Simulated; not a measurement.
# The perfect armchair WSe2 nanoribbon (N = 7, bare edges), part 2 of 4

What gap, if any, does the armchair WSe2 nanoribbon (N = 7, bare edges) have, and how does it change under strain?

DFT PBE, plane waves, PAW; relaxation of a wire's period (the session's first sound run).

So far: The starting structure; Relaxing the period.

## 2. Relaxing the period (continued)

The steps of the relaxation:

| step | energy less that of the first step (eV) | largest force component (eV/Å) | pressure (GPa) | volume (Å³) |
| --- | --- | --- | --- | --- |
| 1 | 0.0000 | 2.2592 | -1.15 | 1010.38 |
| 2 | -1.0034 | 0.6179 | 0.19 | 1000.68 |
| 3 | -1.5469 | 0.3934 | 0.34 | 993.56 |
| 4 | -1.6069 | 0.4278 | -0.06 | 1005.44 |
| 5 | -1.6875 | 0.1547 | -0.13 | 1002.87 |
| 6 | -1.6901 | 0.2201 | 0.11 | 1001.69 |
| 7 | -1.6838 | 0.1587 | 0.08 | 1002.83 |
| 8 | -1.6998 | 0.0348 | 0.01 | 1002.65 |
| 9 | -1.7005 | 0.0209 | 0.03 | 1003.33 |
| 10* | -1.7000 | 0.0209 | 0.03 | 1003.33 |

Relaxation steps marked * repeat the geometry before them on a plane-wave basis chosen anew for their cell, so energy and pressure can jump there. Relaxation step 7 was tried and not accepted.

Forces are held to the 4 operations that the run works with; a distortion that breaks them can't arise in this run.

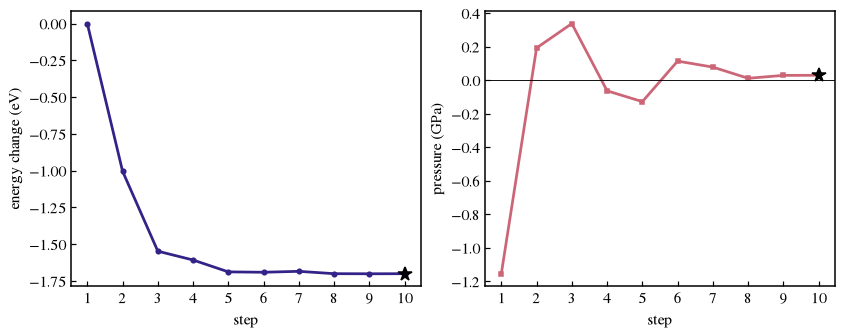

Energy and pressure along the relaxation. Stars mark steps on a basis chosen anew.

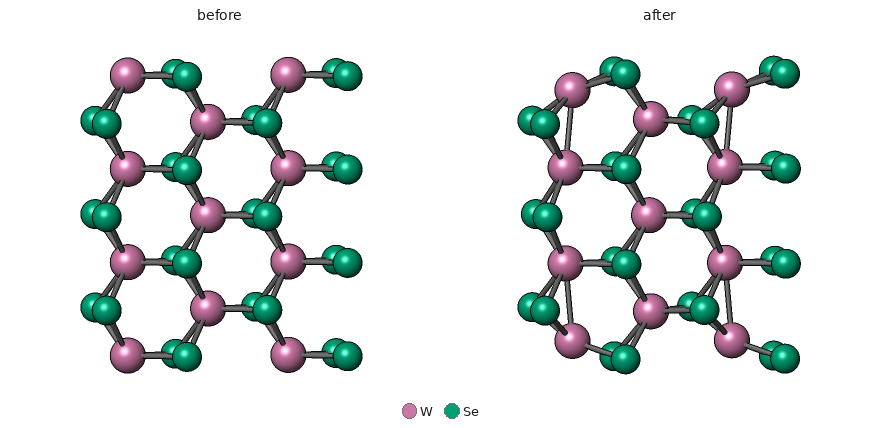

Before and after, at one scale.

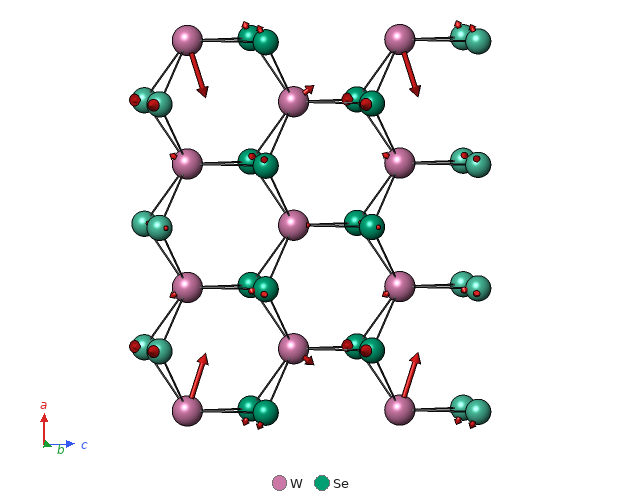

Displacements in the relaxation, exaggerated, measured against the changing cell; the longest in the cell stands for 0.55 Å. Some periodic images of atoms are drawn too.

```
cell as run  before  after  change
      c (Å)   5.750  5.710  -0.7 %
```

The atoms that moved most (Å, along periodic axes as changes of fractional coordinates times the final cell, across vacuum about the mean position):

```csv
atom,dx,dy,dz,length
W4,-0.521,0.000,0.167,0.547
W1,0.521,0.000,0.167,0.547
Se16,0.003,0.184,-0.090,0.205
Se20,-0.003,0.184,-0.090,0.205
Se17,0.003,-0.184,-0.090,0.205
Se21,-0.003,-0.184,-0.090,0.205
W13,-0.098,0.000,0.124,0.158
W15,0.098,0.000,0.124,0.158
```

This step gave:

| Item | Value |
| --- | --- |
| energy at zero smearing | -149265.0984 eV |
| cell length along the wire | 5.710 Å |

The cell's length comes to 5.710 Å with no moment.

## 3. The wire at its relaxed period

This step: DFT PBE, plane waves, PAW; bands of a perfect wire.

At the relaxed period the bands are computed along the axis; those that cross an energy going forward count the channels that a perfect wire would open there.

File input.yaml:

```yaml
crystal:
  lattice:
    - [16.96, 0.0, 0.0]
    - [0.0, 10.36, 0.0]
    - [0.0, 0.0, 5.7102808766]
  atoms:
    - { symbol: W, position: [0.237067465, 0.5, 0.029186596] }
    - { symbol: W, position: [0.399571175, 0.5, 0.986187073] }
    - { symbol: W, position: [0.600428825, 0.5, 0.986187073] }
    - { symbol: W, position: [0.762932535, 0.5, 0.029186596] }
    - { symbol: Se, position: [0.201262669, 0.660288599, 0.3268209] }
    - { symbol: Se, position: [0.201262669, 0.339711401, 0.3268209] }
    - { symbol: Se, position: [0.400297755, 0.655806253, 0.333234296] }
    - { symbol: Se, position: [0.400297755, 0.344193747, 0.333234296] }
    - { symbol: Se, position: [0.599702245, 0.655806253, 0.333234296] }
    - { symbol: Se, position: [0.599702245, 0.344193747, 0.333234296] }
    - { symbol: Se, position: [0.798737331, 0.660288599, 0.3268209] }
    - { symbol: Se, position: [0.798737331, 0.339711401, 0.3268209] }
    - { symbol: W, position: [0.29847066, 0.5, 0.521685861] }
    - { symbol: W, position: [0.5, 0.5, 0.509737319] }
    - { symbol: W, position: [0.70152934, 0.5, 0.521685861] }
    - { symbol: Se, position: [0.304443268, 0.679918745, 0.817599371] }
    - { symbol: Se, position: [0.304443268, 0.320081255, 0.817599371] }
    - { symbol: Se, position: [0.5, 0.665030252, 0.836096008] }
    - { symbol: Se, position: [0.5, 0.334969748, 0.836096008] }
    - { symbol: Se, position: [0.695556732, 0.679918745, 0.817599371] }
    - { symbol: Se, position: [0.695556732, 0.320081255, 0.817599371] }
kpoints:
  mp_grid: { grid: [1, 1, 15] }
  band_path: { path: ["Γ", Z], npoints: 90 }
scf:
  occupations: { method: fermi_dirac, width: 0.05 }
hamiltonian:
  xc: pbe
output:
  dos: { e_range: [-5, 4] }
  write_potential: true
  write_density: true
  volumetric_format: npy
```

On the command line:

```bash
dft run input.yaml --threads 4 --pin off --max-ram 16384MiB --backend cpu --events-out ev --progress --plain --runs-dir out
```

Numbers of over 12 decimals in the logs are rounded to 6 here.

Log:

```text
[...]
Crystal: 21 atoms, lattice volume = 1003.328 Å³
Basis set: ecut = 420 eV, 19641 PW (Γ)
Bands: 194, of which v1, the nominal top of the filled ones, is band 161 counted from 1 (160 counted from 0)
Symmetry: 4 space group operations
[...]
k-points: 8 of 15 (time reversal used)
[...]
SCF iter   1: F=—  HF=-149265.218237 eV  |F-HF|=—  |Δ(HF+E_count)|=         —  Δρ=7.77e-3  dr2=1.24e0  ethr=1.77e-3  ⟨swp⟩=7.0  Hψ=5605  notcnv=0  defer=63
[...]
SCF iter  11: F=-149265.101457 eV  HF=-149265.101457 eV  |F-HF|=6.29e-8  |Δ(HF+E_count)|=   4.76e-7  Δρ=2.55e-6  dr2=6.67e-8  ethr=3.11e-11  ⟨swp⟩=10.9  Hψ=5763  notcnv=0
SCF 1 converged in 11 iterations: F = -149265.101457 eV  dr2 = 6.67e-8
[...]
NSCF: frozen V_eff on 91 k-points
WARN: The output density's exchange-correlation potential varies sharply where the density is thin. Do not read a vacuum level from v_tot or v_xc, or from such a field of the output density. On a cell that repeats whose density bears no net charge and no dipole along the vacuum's axis use v_es (v_loc + v_h of the components); under efield.dipole_correction with no amplitude use v_es + v_field, which holds any externa [...]
SCF converged after 11 iterations
Free energy (F): -149265.101457 eV
[...]
Internal energy: -149265.095864 eV  (E = F + TS)
E sigma→0 (E₀):  -149265.098660 eV
Entropy (-TS):   -0.005592 eV (-0.266 meV/atom)
Fermi energy:    2.666966 eV
[...]
--- Band table (eV; the first three rows and the last of 8) ---
  k-point 0: bands = [... 157 lower, 1.9181, 2.1127, 2.1872, 2.3887, 2.8565, 3.0319, 3.2718, 3.3150, ... 29 higher]
  k-point 1: bands = [... 157 lower, 1.9479, 2.1197, 2.1998, 2.4013, 2.8863, 3.0246, 3.2560, 3.3005, ... 29 higher]
  k-point 2: bands = [... 157 lower, 2.0177, 2.1388, 2.2332, 2.4098, 2.9669, 3.0461, 3.2154, 3.2608, ... 29 higher]
  k-point 7: bands = [... 157 lower, 2.2151, 2.2488, 2.2818, 2.3927, 3.0081, 3.0233, 3.0502, 3.2468, ... 29 higher]
```

The job ended after 9.3 min (4 threads of Arm Neoverse V1, shared host; peak memory 10 GiB; 37 min of CPU time).

This step gave:

```
energy at zero smearing : -149265.0987 eV
band gap                : 0.4459 eV
```

Electronic bands along the path, in eV, zero at the Fermi level; v1 is the highest filled band, c1 the lowest empty one:

```csv
point,v4,v3,v2,v1,c1,c2,c3,c4
Γ,-0.75,-0.55,-0.48,-0.28,0.19,0.36,0.60,0.65
Z,-0.46,-0.42,-0.38,-0.27,0.34,0.35,0.38,0.58
```

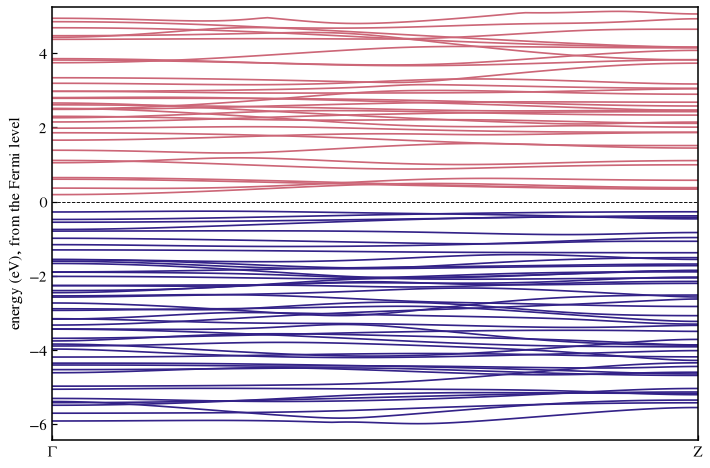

Electronic bands along the path; lines of filled and empty bands in two colours.

The gap is 0.446 eV, with spin left out.

The path shows an indirect gap of 0.45 eV (valence top between Γ and Z, conduction bottom at Γ). The least direct gap is 0.47 eV.

[end of part 2 of 4]

[Logs are printed without paths, hosts, clocks, repeated set-up lines and the standing remarks that a program may print on its own settings, such as how far it seeks lower states.]

[Hosts, paths, dates, database ids (printed as entryN), source tags and the programs' standing remarks are cut or masked in the printed files.]
